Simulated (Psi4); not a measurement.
# Run report: GaH2Cl, excited-state calculation

System: GaH2Cl.
Method: TDDFT (PBE)/def2-TZVP, RKS (Psi4 1.11).

The geometry comes from this level: GFN2-xTB.

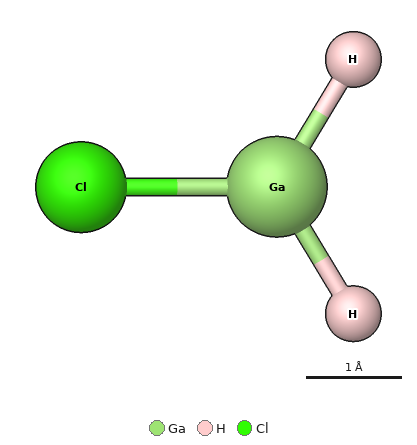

**Figure 1.** The input geometry (ball-and-stick view, seen on its broad side). Sticks mark near contacts. Bond lengths as drawn: Cl–Ga 2.07 Å and Ga–H 1.56 Å.

Input (job.py):
```python
import psi4

psi4.set_memory('1600 MB')
psi4.set_num_threads(1)
psi4.core.set_output_file('output.dat', False)

m = psi4.geometry("""
0 1
Ga     0.057870     0.096670    -0.000620
H      1.622030     0.103190     0.012100
H     -0.675260     1.478330    -0.019590
Cl    -1.004640    -1.678190     0.008110
symmetry c1
""")

psi4.set_options({
    'basis': 'def2-TZVP',
    'puream': True,
    'scf_type': 'cd',
    'dft_radial_points': 99,
    'dft_spherical_points': 590,
    'cholesky_tolerance': 1e-05,
    'save_jk': True,
})

from psi4.driver.procrouting.response.scf_response import tdscf_excitations
e, wfn = psi4.energy('PBE', return_wfn=True)
states = tdscf_excitations(wfn, states=4, tda=False)
for k, s in enumerate(states, 1):
    print(f"root {k}: {s['EXCITATION ENERGY'] * 27.211386:.4f} eV  f = {s['OSCILLATOR STRENGTH (LEN)']:.4f}  {s['SYMMETRY']}")
print(f'total energy {e:.8f} hartree = {e * 27.211386:.5f} eV')
```

Command:
```bash
python job.py
```

Output:
```
=> Loading Basis Set <=

    Name: DEF2-TZVP
    Role: ORBITAL
    Keyword: BASIS

         ---------------------------------------------------------
                                   SCF
                              RKS Reference
                        1 Threads,   1525 MiB Core
         ---------------------------------------------------------

  ==> Geometry <==

    Molecular point group: c1
    Full point group: C1

    Geometry (in Angstrom), charge = 0, multiplicity = 1:

       Center              X                  Y                   Z               Mass
    ------------   -----------------  -----------------  -----------------  -----------------
         GA           0.342906209812     0.572804566553    -0.002822953094    68.925573500000
         H            1.907066209812     0.579324566553     0.009897046906     1.007825032230
         H           -0.390223790188     1.954464566553    -0.021792953094     1.007825032230
         CL          -0.719603790188    -1.202055433447     0.005907046906    34.968852682000

  Running in c1 symmetry.

  Rotational constants: A =      4.66605  B =      0.16248  C =      0.15701 [cm^-1]
  Rotational constants: A = 139884.56501  B =   4871.05080  C =   4707.13913 [MHz]
  Nuclear repulsion =  161.654819516403620

  Charge       = 0
  Multiplicity = 1
  Electrons    = 50
  Nalpha       = 25
  Nbeta        = 25

  ==> Algorithm <==

  SCF Algorithm Type is CD.
  DIIS enabled.
  MOM disabled.
  Fractional occupation disabled.
  Guess Type is SAD.
  Energy threshold   = 1.00e-06
  Density threshold  = 1.00e-06
  Integral threshold = 1.00e-12

  ==> Primary Basis <==

  Basis Set: DEF2-TZVP
    Blend: DEF2-TZVP
    Number of shells: 37
    Number of basis functions: 97
    Number of Cartesian functions: 109
    Spherical Harmonics?: true
    Max angular momentum: 3

  ==> DFT Potential <==

   => LibXC <=

    Version 7.1.2

   => Composite Functional: PBE <=

    PBE GGA Exchange-Correlation Functional

    Deriv               =              1
    GGA                 =           TRUE
    Meta                =          FALSE

    Exchange Hybrid     =          FALSE
    MP2 Hybrid          =          FALSE

   => Exchange Functionals <=

    1.0000     XC_GGA_X_PBE

   => Correlation Functionals <=

    1.0000     XC_GGA_C_PBE

   => LibXC Density Thresholds  <==

    XC_GGA_C_PBE:  1.00E-12
    XC_GGA_X_PBE:  1.00E-15

   => Molecular Quadrature <=

    Radial Scheme          =       TREUTLER
    Pruning Scheme         =           NONE
    Nuclear Scheme         =       TREUTLER

    Blocking Scheme        =         OCTREE
    BS radius alpha        =              1
    Pruning alpha          =              1
    Radial Points          =             99
    Spherical Points       =            590
    Total Points           =         221757
    Total Blocks           =           1673
    Max Points             =            256
    Max Functions          =             96
    Weights Tolerance      =       1.00E-15

  ==> Integral Setup <==

  ==> CDJK: Cholesky-decomposed J/K Matrices <==

    J tasked:                     Yes
    K tasked:                      No
    wK tasked:                     No
    Integrals threads:              1
    Memory [MiB]:                 652
    Algorithm:                   Core
    Integral Cache:              NONE
    Schwarz Cutoff:             1E-12
    Cholesky tolerance:      1.00E-05
    No. Cholesky vectors:         572

  Cached 100.0% of DFT collocation blocks in 0.480 [GiB].

  Minimum eigenvalue in the overlap matrix is 7.1592734701E-03.
  Reciprocal condition number of the overlap matrix is 1.6323076861E-03.
    Using symmetric orthogonalization.

  ==> Pre-Iterations <==

  SCF Guess: Superposition of Atomic Densities via on-the-fly atomic UHF (no occupation information).

   -------------------------
    Irrep   Nso     Nmo
   -------------------------
     A         97      97
   -------------------------
    Total      97      97
   -------------------------

  ==> Iterations <==

                        Total Energy        Delta E     RMS |[F,P]|

   @RKS iter SAD: -2382.83737797868707   -2.38284e+03   0.00000e+00
   @RKS iter   1: -2383.32980057741679   -4.92423e-01   3.65418e-02 ADIIS/DIIS
   @RKS iter   2: -2328.38280623877608    5.49470e+01   1.06342e-01 ADIIS
   @RKS iter   3: -2383.09774429261688   -5.47149e+01   4.47898e-02 ADIIS/DIIS
   @RKS iter   4: -2385.80419804923895   -2.70645e+00   2.41270e-03 ADIIS/DIIS
   @RKS iter   5: -2385.80359407529613    6.03974e-04   1.40495e-03 ADIIS/DIIS
   @RKS iter   6: -2385.81499417097893   -1.14001e-02   4.84378e-04 ADIIS/DIIS
   @RKS iter   7: -2385.81574489476907   -7.50724e-04   1.36268e-04 ADIIS/DIIS
   @RKS iter   8: -2385.81578761548235   -4.27207e-05   4.62309e-05 DIIS
   @RKS iter   9: -2385.81579277662513   -5.16114e-06   3.31384e-06 DIIS
   @RKS iter  10: -2385.81579279440984   -1.77847e-08   7.42933e-07 DIIS
  Energy and wave function converged.

  ==> Post-Iterations <==

   Electrons on quadrature grid:
      Ntotal   =   49.9999996791 ; deviation = -3.209e-07

    Orbital Energies [Eh]
    ---------------------

    Doubly Occupied:

       1A   -370.958896     2A   -100.653479     3A    -45.357260
       4A    -40.202303     5A    -40.197991     6A    -40.197305
       7A     -9.169100     8A     -6.988766     9A     -6.984787
      10A     -6.982883    11A     -5.292569    12A     -3.625818
      13A     -3.615614    14A     -3.612350    15A     -0.782956
      16A     -0.756435    17A     -0.755586    18A     -0.752886
      19A     -0.751066    20A     -0.717564    21A     -0.427792
      22A     -0.323406    23A     -0.311944    24A     -0.301449
      25A     -0.260038

    Virtual:

      26A     -0.091827    27A     -0.029821    28A      0.032967
      29A      0.073777    30A      0.110214    31A      0.132067
      32A      0.145723    33A      0.154288    34A      0.163114
      35A      0.205589    36A      0.206622    37A      0.239164
      38A      0.241074    39A      0.329912    40A      0.331635
      41A      0.385073    42A      0.385443    43A      0.403549
      44A      0.458788    45A      0.464334    46A      0.486769
      47A      0.495505    48A      0.540693    49A      0.731258
      50A      0.778071    51A      0.825317    52A      0.828329
      53A      0.841587    54A      0.888363    55A      0.891043
      56A      0.972447    57A      0.981820    58A      1.016243
      59A      1.043168    60A      1.081860    61A      1.119604
      62A      1.614248    63A      1.675352    64A      1.711635
      65A      1.718346    66A      1.771802    67A      1.773727
      68A      1.775321    69A      1.831860    70A      1.890560
      71A      2.002552    72A      2.004165    73A      2.013386
      74A      2.037487    75A      2.075231    76A      2.104026
      77A      2.123888    78A      2.162447    79A      2.177610
      80A      2.189581    81A      2.205519    82A      2.239815
      83A      2.274802    84A      2.315662    85A      2.379778
      86A      2.515286    87A      2.576901    88A      2.744790
      89A      2.854813    90A      3.093482    91A      3.395973
      92A      3.811951    93A      5.102372    94A     10.537854
      95A     10.558250    96A     10.887713    97A     24.624205

    Final Occupation by Irrep:
              A
    DOCC [    25 ]
    NA   [    25 ]
    NB   [    25 ]

  @RKS Final Energy: -2385.81579279440984

   => Energetics <=

    Nuclear Repulsion Energy =            161.6548195164036201
    One-Electron Energy =               -3642.3295701402689701
    Two-Electron Energy =                1198.4123235692768503
    DFT Exchange-Correlation Energy =    -103.5533657398212597
    Empirical Dispersion Energy =           0.0000000000000000
    VV10 Nonlocal Energy =                  0.0000000000000000
    Total Energy =                      -2385.8157927944098446

Computation Completed

Properties will be evaluated at   0.000000,   0.000000,   0.000000 [a0]

Properties computed using the SCF density matrix

 Multipole Moments:

 ------------------------------------------------------------------------------------
     Multipole            Electronic (a.u.)      Nuclear  (a.u.)        Total (a.u.)
 ------------------------------------------------------------------------------------

 L = 1.  Multiply by 2.5417464519 to convert [e a0] to [Debye]
 Dipole X            :          0.3645669           -0.1631391            0.2014278
 Dipole Y            :          0.6089945           -0.2725206            0.3364739
 Dipole Z            :         -0.0037858            0.0019131           -0.0018727
 Magnitude           :                                                    0.3921624

 ------------------------------------------------------------------------------------

	total time  =          6 seconds =       0.10 minutes

******************************************************************************************
**********                               WARNING                                **********
**********       The names of excited state variables changed between 1.5       **********
**********     and 1.6. For a quick solution, remove the symmetry specifier     **********
**********   from the variable name. For full details, see 'Notes on Psivars'   **********
**********                        in the documentation.                         **********
******************************************************************************************

         ---------------------------------------------------------
                         TDSCF excitation energies
         ---------------------------------------------------------

  ==> Options <==

     Residual threshold  : 1.0000e-04
     Initial guess       : denominators
     Reference           : RHF
     Solver type         : RPA (Hamiltonian)

  ==> Requested Excitations <==

      4 singlet states with A symmetry

  ==> Seeking the lowest 4 singlet states with A symmetry

                        Generalized Hamiltonian Solver

  ==> Options <==

    Max number of iterations        = 60
    Eigenvector tolerance           = 1.0000e-04
    Max number of expansion vectors = 800

  => Iterations <=
                              Max[D[value]]     Max[|R|]   # vectors
  HamiltonianSolver iter   1:   2.41084e-01  1.67987e-01     16
  HamiltonianSolver iter   2:   9.47781e-03  7.28630e-02     20
  HamiltonianSolver iter   3:   7.94689e-04  2.60821e-02     28
  HamiltonianSolver iter   4:   6.98309e-05  5.83124e-03     36
  HamiltonianSolver iter   5:   2.85781e-06  1.85256e-03     44
  HamiltonianSolver iter   6:   2.53696e-07  5.11917e-04     50
  HamiltonianSolver iter   7:   1.84034e-08  1.78817e-04     54
  HamiltonianSolver iter   8:   1.38852e-09  7.15811e-05     58      Converged

******************************************************************************************
**********                               WARNING                                **********
**********  Length-gauge rotatory strengths are **NOT** gauge-origin invariant  **********
******************************************************************************************

                                    Excitation Energy         Total Energy        Oscillator Strength             Rotatory Strength
     #   Sym: GS->ES (Trans)        au              eV              au          au (length)    au (velocity)    au (length)    au (velocity)
    ---- -------------------- --------------- --------------- --------------- --------------- --------------- --------------- ---------------
     1        A->A (1 A)       0.17198         4.67968        -2385.64382      0.0000          0.0000         -0.0000         -0.0000
     2        A->A (1 A)       0.22364         6.08555        -2385.59215      0.0000          0.0000          0.0000         -0.0000
     3        A->A (1 A)       0.22678         6.17087        -2385.58902      0.0390          0.0359         -0.0000         -0.0000
     4        A->A (1 A)       0.23834         6.48543        -2385.57746      0.0126          0.0122         -0.0000         -0.0000

Contributing excitations and de-excitations
Only contributions with abs(coeff) > 1.00e-01 will be printed:

Excited State    1 (1 A):   0.17198 au   264.94 nm f = 0.0000
  Sums of squares: Xssq =  1.000371e+00; Yssq =  3.707203e-04; Xssq - Yssq =  1.000000e+00
     25a  ->  26a    -0.999007 (99.801%)

Excited State    2 (1 A):   0.22364 au   203.74 nm f = 0.0000
  Sums of squares: Xssq =  1.000305e+00; Yssq =  3.049787e-04; Xssq - Yssq =  1.000000e+00
     23a  ->  26a     0.998810 (99.762%)

Excited State    3 (1 A):   0.22678 au   200.92 nm f = 0.0390
  Sums of squares: Xssq =  1.003960e+00; Yssq =  3.959614e-03; Xssq - Yssq =  1.000000e+00
     22a  ->  27a    -0.168774 ( 2.848%)
     24a  ->  26a    -0.977890 (95.627%)

Excited State    4 (1 A):   0.23834 au   191.17 nm f = 0.0126
  Sums of squares: Xssq =  1.000912e+00; Yssq =  9.116310e-04; Xssq - Yssq =  1.000000e+00
     22a  ->  26a    -0.995661 (99.134%)

******************************************************************************************
**********                               WARNING                                **********
**********       The names of excited state variables changed between 1.5       **********
**********     and 1.6. For a quick solution, remove the symmetry specifier     **********
**********   from the variable name. For full details, see 'Notes on Psivars'   **********
**********                        in the documentation.                         **********
******************************************************************************************
```

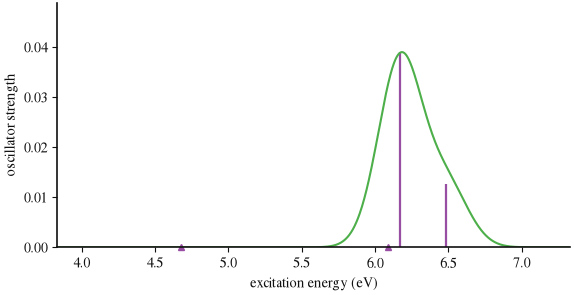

**Figure 2.** Computed excitations as sticks (degenerate states added up, dark ones marked on the axis), with a Gaussian envelope of 0.35 eV full width at half maximum, scaled to the tallest. Of the 4 states the lowest lies at 4.68 eV (f = 0.000); the strongest line is at 6.17 eV, or 201 nm (f = 0.039).

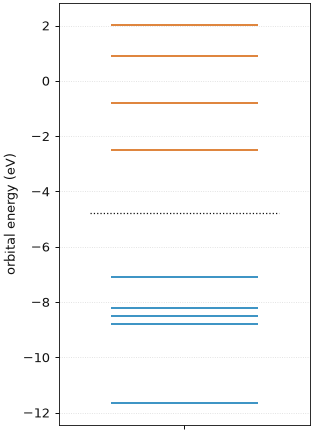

**Figure 3.** Orbital energies near the frontier; the dotted line parts filled from empty levels, and levels within 0.02 eV of each other stand side by side. Highest filled −7.08 eV, lowest empty −2.50 eV, 4.58 eV apart.

Summary:

- outcome: converged
- total energy: −2385.815793 hartree
- basis functions: 97
- HOMO: −7.08 eV
- LUMO: −2.50 eV
- dipole moment: 1.00 D
- lowest excitation: 4.68 eV
- hardware: 1 thread of AMD EPYC (Zen 5), 16 GiB of memory available, shared host
- wall time: 23 s
- peak memory: 0.77 GiB
